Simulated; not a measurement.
# Run report: SiHICl (charge +1), molecular dynamics (part 1 of 5)

System: SiHICl, charge +1, SMILES Cl[SiH+]I.
Method: RHF/def2-SVP.

It belongs to a series of runs on one base structure; here: dynamics from the last frame of an earlier run. Figures and captions count atoms from 1; the log counts them from 0 in places.

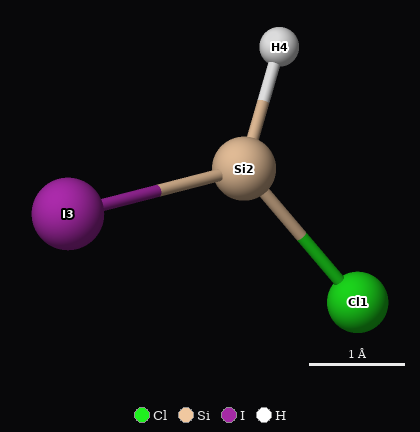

Figure 1. The starting structure (ball-and-stick view, seen at a tilt; atoms are numbered from 1 in the order of the input).

The input
```yaml
crystal:
  periodic: [false, false, false]
  atoms:
    - { symbol: Cl, position_ang: [-1.841677, -0.565242, -0.298059] }
    - { symbol: Si, position_ang: [-0.032743, 0.153986, -0.056051] }
    - { symbol: I, position_ang: [1.703186, -1.138225, 0.78785] }
    - { symbol: H, position_ang: [0.097681, 1.486505, -0.434456] }
total_charge: 1
basis:
  gaussian: { orbitals: def2-SVP }
hamiltonian:
  xc: hf
md:
  timestep: 1.0
  n_steps: 250
  ensemble: nve
  temperature: 1000.0
  initial_velocities: maxwell_boltzmann
  seed: 139371
  masses: [{ species: H, mass: 2.014 }]
scf:
  lower_state_search: "off"
```

Hardware: 1 thread of Intel Xeon (Granite Rapids), 32 GiB of memory available, shared host.

Run as:
```bash
dft run input.yaml --threads 1 --pin off --max-ram 2048MiB --backend cpu --events-out ev --progress --plain --runs-dir out
```

Log
```
Engine: dft, x86_64-unknown-linux-gnu
Functional definition: HF
  exchange = exact_x
  correlation = 0
these checks for a lower state are left out or cut short: stability, starts, cluster_reference, orbital_swaps, neighbouring_geometries, increment
768 factors; integrals over basis functions are off by at most 5.4e-4 eV
mean field evaluation 1: about -28439.9912 eV, gradient 2.0e1 eV
mean field evaluation 2: about -28440.0234 eV, gradient 2.0e1 eV
mean field evaluation 4: about -28441.4113 eV, gradient 1.6e0 eV
mean field evaluation 8: about -28441.4280 eV, gradient 2.3e-4 eV
mean field -28441.42799678 eV, -1045.2032005895 hartree, gradient 9.7e-6 eV, S^2 0.000000; 0 other end points of the search recorded, 0 dependent functions left out
the calculation of the forces begins
reference -28441.42799678 eV, -1045.2032005895 hartree; 28, 28 occupied and 39, 39 virtual orbitals, 768 factors
md step     0: t =     0.00 fs  T =  1000.0 K  F+E_penalty+E_count = -28441.42799678 eV  E_kin = 0.258520 eV  conserved = -28441.16947678 eV  (19 SCF iters)
these checks for a lower state are left out or cut short: stability, starts, cluster_reference, orbital_swaps, neighbouring_geometries, increment
768 factors; integrals over basis functions are off by at most 4.7e-4 eV
mean field evaluation 16: about -28441.3642 eV, gradient 3.8e-3 eV
mean field -28441.36417111 eV, -1045.2008550393 hartree, gradient 2.8e-6 eV, S^2 0.000000; 0 other end points of the search recorded, 0 dependent functions left out
the calculation of the forces begins
reference -28441.36417111 eV, -1045.2008550393 hartree; 28, 28 occupied and 39, 39 virtual orbitals, 768 factors
md step     1: t =     1.00 fs  T =   762.1 K  F+E_penalty+E_count = -28441.36417111 eV  E_kin = 0.197027 eV  conserved = -28441.16714390 eV  (27 SCF iters)
[... from here on the SCF iterations and repeated set-up lines of each step are left out, up to the last step ...]
md step     2: t =     2.00 fs  T =   576.2 K  F+E_penalty+E_count = -28441.31385792 eV  E_kin = 0.148948 eV  conserved = -28441.16491034 eV  (27 SCF iters)
md step     3: t =     3.00 fs  T =   564.9 K  F+E_penalty+E_count = -28441.31075382 eV  E_kin = 0.146025 eV  conserved = -28441.16472865 eV  (16 SCF iters)
md step     4: t =     4.00 fs  T =   737.9 K  F+E_penalty+E_count = -28441.35754776 eV  E_kin = 0.190768 eV  conserved = -28441.16678003 eV  (27 SCF iters)
md step     5: t =     5.00 fs  T =   983.1 K  F+E_penalty+E_count = -28441.42340297 eV  E_kin = 0.254161 eV  conserved = -28441.16924173 eV  (27 SCF iters)
md step     6: t =     6.00 fs  T =  1158.0 K  F+E_penalty+E_count = -28441.46979016 eV  E_kin = 0.299369 eV  conserved = -28441.17042084 eV  (26 SCF iters)
md step     7: t =     7.00 fs  T =  1183.0 K  F+E_penalty+E_count = -28441.47590288 eV  E_kin = 0.305825 eV  conserved = -28441.17007749 eV  (26 SCF iters)
md step     8: t =     8.00 fs  T =  1064.0 K  F+E_penalty+E_count = -28441.44397634 eV  E_kin = 0.275077 eV  conserved = -28441.16889891 eV  (26 SCF iters)
md step     9: t =     9.00 fs  T =   861.0 K  F+E_penalty+E_count = -28441.39018669 eV  E_kin = 0.222590 eV  conserved = -28441.16759649 eV  (27 SCF iters)
md step    10: t =    10.00 fs  T =   647.3 K  F+E_penalty+E_count = -28441.33389346 eV  E_kin = 0.167330 eV  conserved = -28441.16656378 eV  (27 SCF iters)
md step    11: t =    11.00 fs  T =   484.1 K  F+E_penalty+E_count = -28441.29108939 eV  E_kin = 0.125158 eV  conserved = -28441.16593148 eV  (27 SCF iters)
md step    12: t =    12.00 fs  T =   410.4 K  F+E_penalty+E_count = -28441.27181144 eV  E_kin = 0.106096 eV  conserved = -28441.16571501 eV  (15 SCF iters)
md step    13: t =    13.00 fs  T =   439.5 K  F+E_penalty+E_count = -28441.27953875 eV  E_kin = 0.113630 eV  conserved = -28441.16590867 eV  (15 SCF iters)
md step    14: t =    14.00 fs  T =   559.5 K  F+E_penalty+E_count = -28441.31115833 eV  E_kin = 0.144642 eV  conserved = -28441.16651651 eV  (27 SCF iters)
md step    15: t =    15.00 fs  T =   733.0 K  F+E_penalty+E_count = -28441.35701859 eV  E_kin = 0.189495 eV  conserved = -28441.16752409 eV  (27 SCF iters)
md step    16: t =    16.00 fs  T =   900.1 K  F+E_penalty+E_count = -28441.40151263 eV  E_kin = 0.232706 eV  conserved = -28441.16880711 eV  (26 SCF iters)
md step    17: t =    17.00 fs  T =   988.6 K  F+E_penalty+E_count = -28441.42557060 eV  E_kin = 0.255585 eV  conserved = -28441.16998518 eV  (26 SCF iters)
md step    18: t =    18.00 fs  T =   938.7 K  F+E_penalty+E_count = -28441.41302826 eV  E_kin = 0.242670 eV  conserved = -28441.17035822 eV  (26 SCF iters)
md step    19: t =    19.00 fs  T =   742.8 K  F+E_penalty+E_count = -28441.36125863 eV  E_kin = 0.192033 eV  conserved = -28441.16922567 eV  (26 SCF iters)
md step    20: t =    20.00 fs  T =   478.7 K  F+E_penalty+E_count = -28441.29052639 eV  E_kin = 0.123753 eV  conserved = -28441.16677299 eV  (27 SCF iters)
md step    21: t =    21.00 fs  T =   289.2 K  F+E_penalty+E_count = -28441.23942787 eV  E_kin = 0.074777 eV  conserved = -28441.16465111 eV  (27 SCF iters)
md step    22: t =    22.00 fs  T =   290.9 K  F+E_penalty+E_count = -28441.23995277 eV  E_kin = 0.075216 eV  conserved = -28441.16473716 eV  (15 SCF iters)
md step    23: t =    23.00 fs  T =   479.1 K  F+E_penalty+E_count = -28441.29081082 eV  E_kin = 0.123855 eV  conserved = -28441.16695601 eV  (27 SCF iters)
md step    24: t =    24.00 fs  T =   731.5 K  F+E_penalty+E_count = -28441.35849045 eV  E_kin = 0.189117 eV  conserved = -28441.16937379 eV  (27 SCF iters)
md step    25: t =    25.00 fs  T =   906.7 K  F+E_penalty+E_count = -28441.40480371 eV  E_kin = 0.234390 eV  conserved = -28441.17041346 eV  (27 SCF iters)
md step    26: t =    26.00 fs  T =   931.8 K  F+E_penalty+E_count = -28441.41085944 eV  E_kin = 0.240889 eV  conserved = -28441.16997025 eV  (27 SCF iters)
md step    27: t =    27.00 fs  T =   818.7 K  F+E_penalty+E_count = -28441.38042204 eV  E_kin = 0.211655 eV  conserved = -28441.16876722 eV  (27 SCF iters)
md step    28: t =    28.00 fs  T =   629.2 K  F+E_penalty+E_count = -28441.33014104 eV  E_kin = 0.162652 eV  conserved = -28441.16748939 eV  (27 SCF iters)
md step    29: t =    29.00 fs  T =   435.5 K  F+E_penalty+E_count = -28441.27908263 eV  E_kin = 0.112584 eV  conserved = -28441.16649875 eV  (27 SCF iters)
md step    30: t =    30.00 fs  T =   296.8 K  F+E_penalty+E_count = -28441.24262801 eV  E_kin = 0.076718 eV  conserved = -28441.16590955 eV  (27 SCF iters)
md step    31: t =    31.00 fs  T =   249.2 K  F+E_penalty+E_count = -28441.23014810 eV  E_kin = 0.064415 eV  conserved = -28441.16573281 eV  (15 SCF iters)
md step    32: t =    32.00 fs  T =   303.7 K  F+E_penalty+E_count = -28441.24448585 eV  E_kin = 0.078522 eV  conserved = -28441.16596426 eV  (18 SCF iters)
md step    33: t =    33.00 fs  T =   446.0 K  F+E_penalty+E_count = -28441.28191836 eV  E_kin = 0.115309 eV  conserved = -28441.16660909 eV  (27 SCF iters)
md step    34: t =    34.00 fs  T =   636.5 K  F+E_penalty+E_count = -28441.33220865 eV  E_kin = 0.164560 eV  conserved = -28441.16764822 eV  (27 SCF iters)
md step    35: t =    35.00 fs  T =   813.6 K  F+E_penalty+E_count = -28441.37927000 eV  E_kin = 0.210328 eV  conserved = -28441.16894206 eV  (27 SCF iters)
md step    36: t =    36.00 fs  T =   904.4 K  F+E_penalty+E_count = -28441.40388817 eV  E_kin = 0.233804 eV  conserved = -28441.17008456 eV  (27 SCF iters)
md step    37: t =    37.00 fs  T =   851.3 K  F+E_penalty+E_count = -28441.39043535 eV  E_kin = 0.220074 eV  conserved = -28441.17036124 eV  (27 SCF iters)
md step    38: t =    38.00 fs  T =   651.8 K  F+E_penalty+E_count = -28441.33762679 eV  E_kin = 0.168514 eV  conserved = -28441.16911318 eV  (27 SCF iters)
md step    39: t =    39.00 fs  T =   388.8 K  F+E_penalty+E_count = -28441.26716540 eV  E_kin = 0.100525 eV  conserved = -28441.16664007 eV  (27 SCF iters)
md step    40: t =    40.00 fs  T =   204.8 K  F+E_penalty+E_count = -28441.21759582 eV  E_kin = 0.052934 eV  conserved = -28441.16466187 eV  (27 SCF iters)
md step    41: t =    41.00 fs  T =   207.6 K  F+E_penalty+E_count = -28441.21860447 eV  E_kin = 0.053672 eV  conserved = -28441.16493233 eV  (18 SCF iters)
md step    42: t =    42.00 fs  T =   383.0 K  F+E_penalty+E_count = -28441.26619430 eV  E_kin = 0.099016 eV  conserved = -28441.16717863 eV  (27 SCF iters)
md step    43: t =    43.00 fs  T =   607.4 K  F+E_penalty+E_count = -28441.32647047 eV  E_kin = 0.157019 eV  conserved = -28441.16945126 eV  (27 SCF iters)
md step    44: t =    44.00 fs  T =   747.0 K  F+E_penalty+E_count = -28441.36343066 eV  E_kin = 0.193115 eV  conserved = -28441.17031569 eV  (27 SCF iters)
md step    45: t =    45.00 fs  T =   739.4 K  F+E_penalty+E_count = -28441.36093351 eV  E_kin = 0.191160 eV  conserved = -28441.16977400 eV  (27 SCF iters)
md step    46: t =    46.00 fs  T =   602.9 K  F+E_penalty+E_count = -28441.32442213 eV  E_kin = 0.155865 eV  conserved = -28441.16855695 eV  (27 SCF iters)
md step    47: t =    47.00 fs  T =   400.8 K  F+E_penalty+E_count = -28441.27091945 eV  E_kin = 0.103606 eV  conserved = -28441.16731335 eV  (27 SCF iters)
md step    48: t =    48.00 fs  T =   203.8 K  F+E_penalty+E_count = -28441.21905435 eV  E_kin = 0.052682 eV  conserved = -28441.16637251 eV  (27 SCF iters)
md step    49: t =    49.00 fs  T =    68.2 K  F+E_penalty+E_count = -28441.18346324 eV  E_kin = 0.017631 eV  conserved = -28441.16583191 eV  (27 SCF iters)
md step    50: t =    50.00 fs  T =    27.3 K  F+E_penalty+E_count = -28441.17275134 eV  E_kin = 0.007055 eV  conserved = -28441.16569663 eV  (15 SCF iters)
md step    51: t =    51.00 fs  T =    89.5 K  F+E_penalty+E_count = -28441.18909745 eV  E_kin = 0.023137 eV  conserved = -28441.16596035 eV  (15 SCF iters)
md step    52: t =    52.00 fs  T =   238.5 K  F+E_penalty+E_count = -28441.22827020 eV  E_kin = 0.061644 eV  conserved = -28441.16662573 eV  (27 SCF iters)
md step    53: t =    53.00 fs  T =   433.5 K  F+E_penalty+E_count = -28441.27973645 eV  E_kin = 0.112068 eV  conserved = -28441.16766799 eV  (27 SCF iters)
md step    54: t =    54.00 fs  T =   613.1 K  F+E_penalty+E_count = -28441.32742669 eV  E_kin = 0.158490 eV  conserved = -28441.16893693 eV  (28 SCF iters)
md step    55: t =    55.00 fs  T =   706.3 K  F+E_penalty+E_count = -28441.35261505 eV  E_kin = 0.182596 eV  conserved = -28441.17001894 eV  (27 SCF iters)
md step    56: t =    56.00 fs  T =   659.7 K  F+E_penalty+E_count = -28441.34073940 eV  E_kin = 0.170534 eV  conserved = -28441.17020589 eV  (27 SCF iters)
md step    57: t =    57.00 fs  T =   476.1 K  F+E_penalty+E_count = -28441.29197255 eV  E_kin = 0.123084 eV  conserved = -28441.16888834 eV  (28 SCF iters)
md step    58: t =    58.00 fs  T =   242.3 K  F+E_penalty+E_count = -28441.22908446 eV  E_kin = 0.062644 eV  conserved = -28441.16644010 eV  (28 SCF iters)
md step    59: t =    59.00 fs  T =    99.1 K  F+E_penalty+E_count = -28441.19022735 eV  E_kin = 0.025631 eV  conserved = -28441.16459638 eV  (28 SCF iters)
md step    60: t =    60.00 fs  T =   147.2 K  F+E_penalty+E_count = -28441.20307464 eV  E_kin = 0.038062 eV  conserved = -28441.16501313 eV  (15 SCF iters)
md step    61: t =    61.00 fs  T =   364.0 K  F+E_penalty+E_count = -28441.26140500 eV  E_kin = 0.094094 eV  conserved = -28441.16731140 eV  (28 SCF iters)
md step    62: t =    62.00 fs  T =   622.3 K  F+E_penalty+E_count = -28441.33042383 eV  E_kin = 0.160874 eV  conserved = -28441.16954933 eV  (28 SCF iters)
md step    63: t =    63.00 fs  T =   789.8 K  F+E_penalty+E_count = -28441.37455263 eV  E_kin = 0.204187 eV  conserved = -28441.17036527 eV  (28 SCF iters)
md step    64: t =    64.00 fs  T =   806.8 K  F+E_penalty+E_count = -28441.37838974 eV  E_kin = 0.208586 eV  conserved = -28441.16980342 eV  (28 SCF iters)
md step    65: t =    65.00 fs  T =   693.1 K  F+E_penalty+E_count = -28441.34776121 eV  E_kin = 0.179170 eV  conserved = -28441.16859091 eV  (28 SCF iters)
md step    66: t =    66.00 fs  T =   511.9 K  F+E_penalty+E_count = -28441.29969824 eV  E_kin = 0.132339 eV  conserved = -28441.16735884 eV  (28 SCF iters)
md step    67: t =    67.00 fs  T =   333.7 K  F+E_penalty+E_count = -28441.25270204 eV  E_kin = 0.086278 eV  conserved = -28441.16642450 eV  (28 SCF iters)
md step    68: t =    68.00 fs  T =   214.5 K  F+E_penalty+E_count = -28441.22133321 eV  E_kin = 0.055452 eV  conserved = -28441.16588148 eV  (27 SCF iters)
md step    69: t =    69.00 fs  T =   187.7 K  F+E_penalty+E_count = -28441.21424675 eV  E_kin = 0.048511 eV  conserved = -28441.16573547 eV  (18 SCF iters)
md step    70: t =    70.00 fs  T =   262.3 K  F+E_penalty+E_count = -28441.23379319 eV  E_kin = 0.067810 eV  conserved = -28441.16598333 eV  (15 SCF iters)
md step    71: t =    71.00 fs  T =   423.0 K  F+E_penalty+E_count = -28441.27598652 eV  E_kin = 0.109353 eV  conserved = -28441.16663307 eV  (27 SCF iters)
md step    72: t =    72.00 fs  T =   630.0 K  F+E_penalty+E_count = -28441.33052542 eV  E_kin = 0.162857 eV  conserved = -28441.16766832 eV  (27 SCF iters)
md step    73: t =    73.00 fs  T =   821.9 K  F+E_penalty+E_count = -28441.38142147 eV  E_kin = 0.212469 eV  conserved = -28441.16895216 eV  (27 SCF iters)
md step    74: t =    74.00 fs  T =   926.8 K  F+E_penalty+E_count = -28441.40968524 eV  E_kin = 0.239604 eV  conserved = -28441.17008114 eV  (27 SCF iters)
md step    75: t =    75.00 fs  T =   888.4 K  F+E_penalty+E_count = -28441.40000385 eV  E_kin = 0.229661 eV  conserved = -28441.17034283 eV  (27 SCF iters)
md step    76: t =    76.00 fs  T =   705.5 K  F+E_penalty+E_count = -28441.35146462 eV  E_kin = 0.182385 eV  conserved = -28441.16907927 eV  (27 SCF iters)
md step    77: t =    77.00 fs  T =   462.6 K  F+E_penalty+E_count = -28441.28617053 eV  E_kin = 0.119579 eV  conserved = -28441.16659147 eV  (27 SCF iters)
md step    78: t =    78.00 fs  T =   303.4 K  F+E_penalty+E_count = -28441.24303208 eV  E_kin = 0.078426 eV  conserved = -28441.16460651 eV  (27 SCF iters)
md step    79: t =    79.00 fs  T =   336.6 K  F+E_penalty+E_count = -28441.25190340 eV  E_kin = 0.087012 eV  conserved = -28441.16489145 eV  (18 SCF iters)
md step    80: t =    80.00 fs  T =   546.8 K  F+E_penalty+E_count = -28441.30854149 eV  E_kin = 0.141365 eV  conserved = -28441.16717645 eV  (27 SCF iters)
md step    81: t =    81.00 fs  T =   808.0 K  F+E_penalty+E_count = -28441.37837560 eV  E_kin = 0.208880 eV  conserved = -28441.16949571 eV  (27 SCF iters)
md step    82: t =    82.00 fs  T =   983.3 K  F+E_penalty+E_count = -28441.42458592 eV  E_kin = 0.254192 eV  conserved = -28441.17039379 eV  (26 SCF iters)
md step    83: t =    83.00 fs  T =  1007.9 K  F+E_penalty+E_count = -28441.43042138 eV  E_kin = 0.260557 eV  conserved = -28441.16986439 eV  (26 SCF iters)
md step    84: t =    84.00 fs  T =   899.1 K  F+E_penalty+E_count = -28441.40107528 eV  E_kin = 0.232434 eV  conserved = -28441.16864147 eV  (26 SCF iters)
md step    85: t =    85.00 fs  T =   720.5 K  F+E_penalty+E_count = -28441.35363432 eV  E_kin = 0.186253 eV  conserved = -28441.16738147 eV  (27 SCF iters)
md step    86: t =    86.00 fs  T =   543.7 K  F+E_penalty+E_count = -28441.30697862 eV  E_kin = 0.140558 eV  conserved = -28441.16642086 eV  (27 SCF iters)
md step    87: t =    87.00 fs  T =   426.3 K  F+E_penalty+E_count = -28441.27605806 eV  E_kin = 0.110195 eV  conserved = -28441.16586330 eV  (27 SCF iters)
md step    88: t =    88.00 fs  T =   402.4 K  F+E_penalty+E_count = -28441.26974513 eV  E_kin = 0.104025 eV  conserved = -28441.16572016 eV  (15 SCF iters)
md step    89: t =    89.00 fs  T =   481.0 K  F+E_penalty+E_count = -28441.29033730 eV  E_kin = 0.124346 eV  conserved = -28441.16599162 eV  (14 SCF iters)
md step    90: t =    90.00 fs  T =   645.2 K  F+E_penalty+E_count = -28441.33347461 eV  E_kin = 0.166789 eV  conserved = -28441.16668585 eV  (27 SCF iters)
md step    91: t =    91.00 fs  T =   852.5 K  F+E_penalty+E_count = -28441.38817393 eV  E_kin = 0.220395 eV  conserved = -28441.16777868 eV  (27 SCF iters)
md step    92: t =    92.00 fs  T =  1038.6 K  F+E_penalty+E_count = -28441.43761300 eV  E_kin = 0.268508 eV  conserved = -28441.16910524 eV  (27 SCF iters)
md step    93: t =    93.00 fs  T =  1129.7 K  F+E_penalty+E_count = -28441.46226320 eV  E_kin = 0.292050 eV  conserved = -28441.17021363 eV  (26 SCF iters)
md step    94: t =    94.00 fs  T =  1071.4 K  F+E_penalty+E_count = -28441.44731063 eV  E_kin = 0.276969 eV  conserved = -28441.17034192 eV  (26 SCF iters)
md step    95: t =    95.00 fs  T =   870.7 K  F+E_penalty+E_count = -28441.39396534 eV  E_kin = 0.225091 eV  conserved = -28441.16887399 eV  (27 SCF iters)
md step    96: t =    96.00 fs  T =   622.7 K  F+E_penalty+E_count = -28441.32727687 eV  E_kin = 0.160978 eV  conserved = -28441.16629899 eV  (27 SCF iters)
md step    97: t =    97.00 fs  T =   474.5 K  F+E_penalty+E_count = -28441.28717629 eV  E_kin = 0.122663 eV  conserved = -28441.16451317 eV  (27 SCF iters)
md step    98: t =    98.00 fs  T =   523.3 K  F+E_penalty+E_count = -28441.30041638 eV  E_kin = 0.135272 eV  conserved = -28441.16514452 eV  (15 SCF iters)
md step    99: t =    99.00 fs  T =   735.1 K  F+E_penalty+E_count = -28441.35761354 eV  E_kin = 0.190027 eV  conserved = -28441.16758604 eV  (27 SCF iters)
md step   100: t =   100.00 fs  T =   974.6 K  F+E_penalty+E_count = -28441.42172546 eV  E_kin = 0.251960 eV  conserved = -28441.16976595 eV  (27 SCF iters)
md step   101: t =   101.00 fs  T =  1111.6 K  F+E_penalty+E_count = -28441.45777704 eV  E_kin = 0.287369 eV  conserved = -28441.17040849 eV  (26 SCF iters)
md step   102: t =   102.00 fs  T =  1095.1 K  F+E_penalty+E_count = -28441.45279949 eV  E_kin = 0.283108 eV  conserved = -28441.16969122 eV  (26 SCF iters)
md step   103: t =   103.00 fs  T =   953.8 K  F+E_penalty+E_count = -28441.41497530 eV  E_kin = 0.246577 eV  conserved = -28441.16839844 eV  (27 SCF iters)
md step   104: t =   104.00 fs  T =   756.2 K  F+E_penalty+E_count = -28441.36265486 eV  E_kin = 0.195500 eV  conserved = -28441.16715474 eV  (27 SCF iters)
md step   105: t =   105.00 fs  T =   573.9 K  F+E_penalty+E_count = -28441.31460650 eV  E_kin = 0.148352 eV  conserved = -28441.16625425 eV  (27 SCF iters)
md step   106: t =   106.00 fs  T =   460.8 K  F+E_penalty+E_count = -28441.28490388 eV  E_kin = 0.119129 eV  conserved = -28441.16577497 eV  (27 SCF iters)
md step   107: t =   107.00 fs  T =   446.7 K  F+E_penalty+E_count = -28441.28119647 eV  E_kin = 0.115479 eV  conserved = -28441.16571705 eV  (15 SCF iters)
md step   108: t =   108.00 fs  T =   535.1 K  F+E_penalty+E_count = -28441.30441927 eV  E_kin = 0.138343 eV  conserved = -28441.16607596 eV  (15 SCF iters)
md step   109: t =   109.00 fs  T =   703.9 K  F+E_penalty+E_count = -28441.34882399 eV  E_kin = 0.181972 eV  conserved = -28441.16685204 eV  (27 SCF iters)
md step   110: t =   110.00 fs  T =   905.8 K  F+E_penalty+E_count = -28441.40217876 eV  E_kin = 0.234179 eV  conserved = -28441.16799929 eV  (27 SCF iters)
md step   111: t =   111.00 fs  T =  1073.9 K  F+E_penalty+E_count = -28441.44692748 eV  E_kin = 0.277619 eV  conserved = -28441.16930807 eV  (27 SCF iters)
md step   112: t =   112.00 fs  T =  1136.2 K  F+E_penalty+E_count = -28441.46400915 eV  E_kin = 0.293740 eV  conserved = -28441.17026956 eV  (27 SCF iters)
md step   113: t =   113.00 fs  T =  1048.0 K  F+E_penalty+E_count = -28441.44104156 eV  E_kin = 0.270924 eV  conserved = -28441.17011731 eV  (27 SCF iters)
md step   114: t =   114.00 fs  T =   832.0 K  F+E_penalty+E_count = -28441.38347020 eV  E_kin = 0.215082 eV  conserved = -28441.16838820 eV  (27 SCF iters)
md step   115: t =   115.00 fs  T =   596.1 K  F+E_penalty+E_count = -28441.31994445 eV  E_kin = 0.154093 eV  conserved = -28441.16585159 eV  (27 SCF iters)
md step   116: t =   116.00 fs  T =   483.3 K  F+E_penalty+E_count = -28441.28943088 eV  E_kin = 0.124947 eV  conserved = -28441.16448370 eV  (27 SCF iters)
md step   117: t =   117.00 fs  T =   567.8 K  F+E_penalty+E_count = -28441.31234391 eV  E_kin = 0.146787 eV  conserved = -28441.16555645 eV  (27 SCF iters)
md step   118: t =   118.00 fs  T =   791.5 K  F+E_penalty+E_count = -28441.37268551 eV  E_kin = 0.204613 eV  conserved = -28441.16807276 eV  (28 SCF iters)
md step   119: t =   119.00 fs  T =  1013.5 K  F+E_penalty+E_count = -28441.43202678 eV  E_kin = 0.262021 eV  conserved = -28441.17000598 eV  (28 SCF iters)
md step   120: t =   120.00 fs  T =  1115.9 K  F+E_penalty+E_count = -28441.45886196 eV  E_kin = 0.288489 eV  conserved = -28441.17037323 eV  (28 SCF iters)
md step   121: t =   121.00 fs  T =  1063.5 K  F+E_penalty+E_count = -28441.44445617 eV  E_kin = 0.274934 eV  conserved = -28441.16952195 eV  (28 SCF iters)
```

Cost: the run behind this (4 atoms in its input) took 2.9 min of wall time on one thread of Intel Xeon 6975P-C (Granite Rapids). The machine was shared, so the time is rough. The program was a development build.
